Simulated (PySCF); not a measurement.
## C3H10BN: excited-state calculation

C3H10BN, SMILES CC(C)BN, computed with TDDFT PBE0/def2-SVPD, vertical, gas phase, core orbitals frozen in the response (PySCF 2.14.0).

The geometry comes from this level: GFN2-xTB, MD frame at 250 fs, 600 K. It belongs to a series of runs on one base structure; here: MD frame at 250 fs, 600 K.

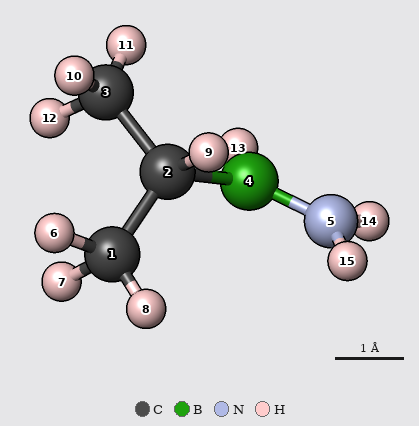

*The structure (ball-and-stick view, seen at a tilt; atoms are numbered from 1 in the order of the input).*

## Results in brief

```tsv
quantity	value
outcome	converged
total energy	−199.562130 hartree
HOMO	−7.41 eV
LUMO	0.37 eV
dipole moment	1.76 D
mean polarisability	61.96 a.u.
lowest excitation	6.31 eV
hardware	1 CPU thread, shared host
wall time	58 s
peak memory	0.75 GiB
```

## Input
```
{"job": {"kind": "uv", "xc": "PBE0", "basis": "def2-SVPD", "nstates": 5, "ntriplets": 0}, "charge": 0, "multiplicity": 1}
C     -1.859700    -0.712700     0.581900
C     -0.858700     0.279500    -0.034200
C     -1.502800     1.071200    -1.176200
B      0.682700    -0.208200    -0.484300
N      1.702300    -0.521200     0.357900
H     -2.889800    -0.228800     0.698600
H     -2.311400    -1.472800    -0.098800
H     -1.595200    -1.200600     1.452800
H     -0.601600     0.983600     0.769100
H     -2.247300     1.625000    -0.728100
H     -0.928200     1.438700    -1.933200
H     -2.067700     0.368900    -1.809100
H      0.966900    -0.260200    -1.657600
H      2.557400    -0.838700    -0.161400
H      1.607500    -0.688200     1.333600
```

The first line tells a small driver script what to run in PySCF; the rest is the geometry in Å.

Command:
```bash
OMP_NUM_THREADS=1 python <driver script> task.json out
```

## Log
```
coarse grid: 11608 points
cycle   1  E = -199.4769665492  dE =  2.627e-01  |g| = 4.589e-01  |ddm| = 5.134e+00
cycle   2  E = -199.4655143600  dE =  1.145e-02  |g| = 5.213e-01  |ddm| = 1.376e+00
cycle   3  E = -199.5344488070  dE = -6.893e-02  |g| = 4.554e-02  |ddm| = 6.801e-01
cycle   4  E = -199.5348514773  dE = -4.027e-04  |g| = 2.271e-02  |ddm| = 9.248e-02
cycle   5  E = -199.5349701334  dE = -1.187e-04  |g| = 4.882e-03  |ddm| = 3.261e-02
cycle   6  E = -199.5349750893  dE = -4.956e-06  |g| = 1.767e-03  |ddm| = 8.766e-03
final grid: 109544 points
cycle   7  E = -199.5621135185  dE = -3.831e-05  |g| = 7.841e-03  |ddm| = 1.109e-01
cycle   8  E = -199.5621066635  dE =  6.855e-06  |g| = 9.438e-03  |ddm| = 2.417e-02
cycle   9  E = -199.5621299354  dE = -2.327e-05  |g| = 4.554e-04  |ddm| = 1.190e-02
cycle  10  E = -199.5621299827  dE = -4.727e-08  |g| = 1.572e-04  |ddm| = 1.002e-03
cycle  11  E = -199.5621299888  dE = -6.102e-09  |g| = 3.061e-05  |ddm| = 3.234e-04
cycle  12  E = -199.5621299890  dE = -1.944e-10  |g| = 1.435e-05  |ddm| = 8.110e-05
```

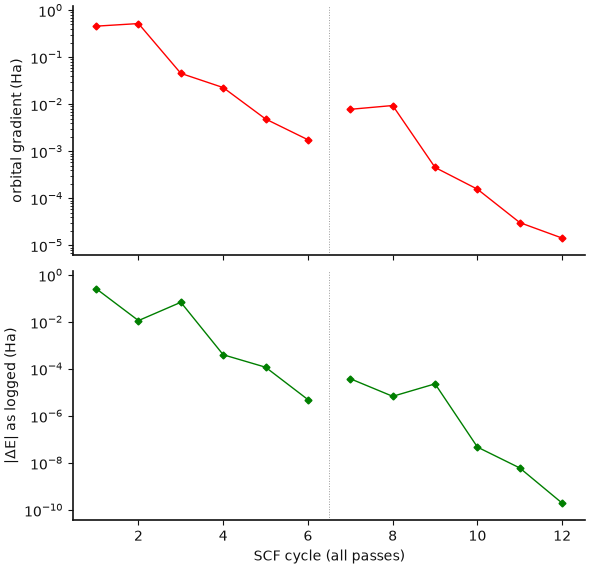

*Convergence of the self-consistent field: orbital gradient and size of the energy change against the SCF cycle. The dotted line marks the change from a coarse to the final integration grid.*

The first 6 cycles use a coarse grid, the final grid takes over at cycle 7, and the field converges after 12 cycles in all.

```
converged SCF energy = -199.5621299890

Static polarisability (au): isotropic 61.956, principal 53.007 61.133 71.729

Singlet excitations
state   eV       nm        f      main configurations
  1   6.3114    196.4   0.00144   H->L+1 0.50, H->L 0.47
  2   6.7947    182.5   0.00135   H->L 0.52, H->L+1 0.45
  3   7.5419    164.4   0.01649   H->L+2 0.94
  4   7.6203    162.7   0.04044   H-1->L 0.72, H-1->L+1 0.19
  5   7.8882    157.2   0.03947   H->L+3 0.97
```

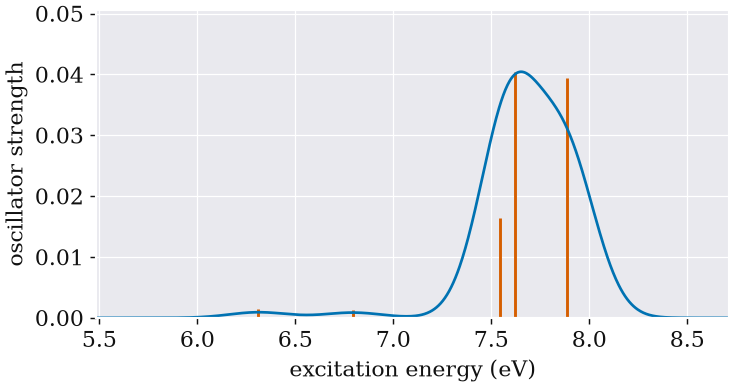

*Computed excitations as sticks (degenerate states added up, dark ones marked on the axis), with a Gaussian envelope of 0.35 eV full width at half maximum, scaled to the tallest.*

Of the 5 states the lowest lies at 6.31 eV (f = 0.001); the strongest line is at 7.62 eV, or 163 nm (f = 0.040).

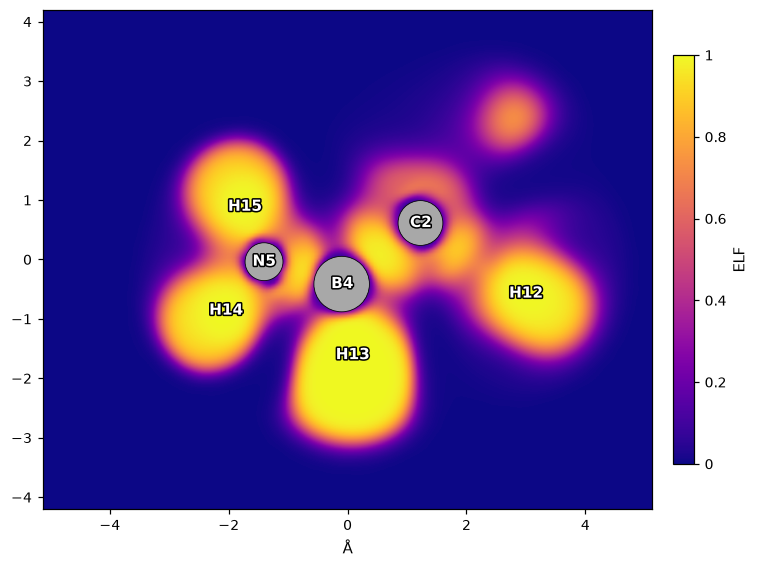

*Electron localisation function on the plane of atoms N5, B4 and H13. Grey discs, where drawn, cover atomic cores.*

Atoms in the plane: C, B, N and H. B–N (1.36 Å): the ELF peaks at about 0.95 between the atoms (a shared but strongly polarised pair). B–H (1.21 Å): the ELF climbs to about 1 towards the hydrogen (a covalent bond by its length).

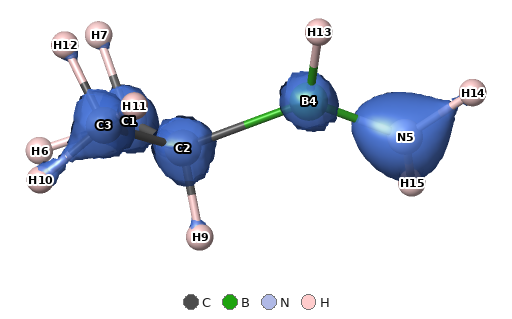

*Isosurface of the total electron density at 2 e/Å³ (blue), seen from the side.*

At this value the surface falls into eleven separate pieces. It is pinched off along the B–N (1.36 Å), C–C (1.53 Å) and C–B (1.68 Å) contacts. On the grid the lowest density along these lines, outside the cores, is 1.7 e/Å³ (B–N, 1.36 Å), 1.6 e/Å³ (C–C, 1.53 Å), 1.1 e/Å³ (C–B, 1.68 Å) and 2.3 e/Å³ (N–H, 0.99 Å).

Hardware used: one thread of Intel Xeon at 2.5 GHz. The machine was shared with other jobs.
